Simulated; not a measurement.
# Bands of Hf₂CO₂ along high-symmetry lines

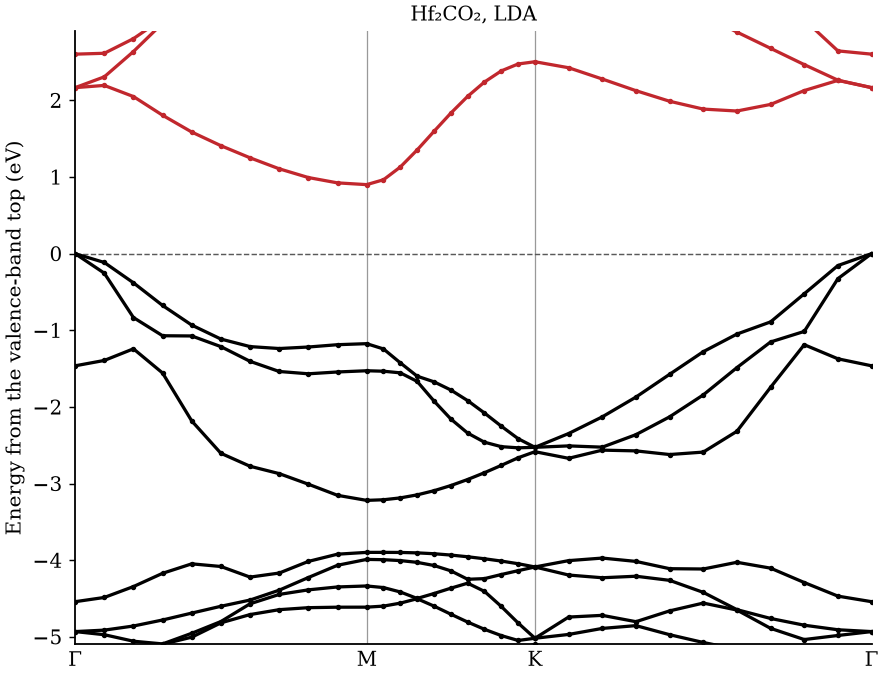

A single layer of Hf₂CO₂ with a hexagonal cell, 4.5 Å from its lowest to its highest nuclei, a = 3.220 Å in the plane. The bands below were computed with LDA (a plane-wave cutoff of 420 eV and 9 × 9 × 1 k-points). Dots are the computed points. Zero is the top of the valence band.

On the lines shown, the highest filled state is at Γ, the lowest empty one at M. The gap between them is 0.90 eV and indirect; the smallest vertical gap is 2.07 eV, at M. The uppermost set of filled bands, three in number, spans 3.2 eV on these lines. Gaps from LDA tend to fall short of measured ones, often by a third or more. Spin–orbit coupling is left out.

| point | highest filled (eV) | lowest empty (eV) | difference (eV) |
| --- | --- | --- | --- |
| Γ | 0.00 | 2.17 | 2.17 |
| M | −1.17 | 0.90 | 2.07 |
| K | −2.53 | 2.50 | 5.03 |

Measured cost: 5.3 s on 4 threads of Arm Neoverse V2, shared host (SCF and bands, LDA, Hf2CO2, 5 atoms, k-mesh 9×9×1, cutoff 420 eV).
